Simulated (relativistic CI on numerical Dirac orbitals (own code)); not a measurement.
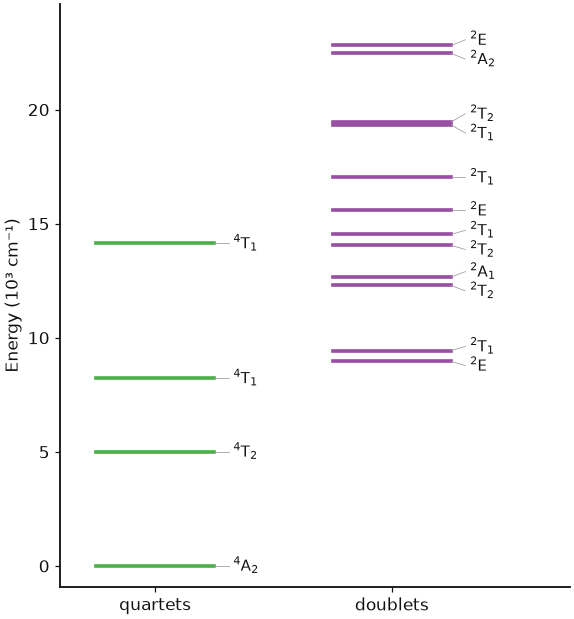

Terms of d³ with B = 490 and C = 1,900 cm⁻¹ in a field of Oh symmetry with 10Dq = 5,000 cm⁻¹. Parametric ligand-field model of a d shell (Racah B and C, crystal field, no spin-orbit coupling), computed by exact diagonalisation.

Q: Give the ground term and the d–d bands.

A: The ground term is ⁴A₂, with 0.0 electrons in the e pair. Lowest spin-allowed bands: ⁴T₂ at 5,000 cm⁻¹, ⁴T₁ at 8,220 cm⁻¹ and ⁴T₁ at 14,100 cm⁻¹. Lowest spin-forbidden terms: ²E at 8,970 cm⁻¹ and ²T₁ at 9,430 cm⁻¹.
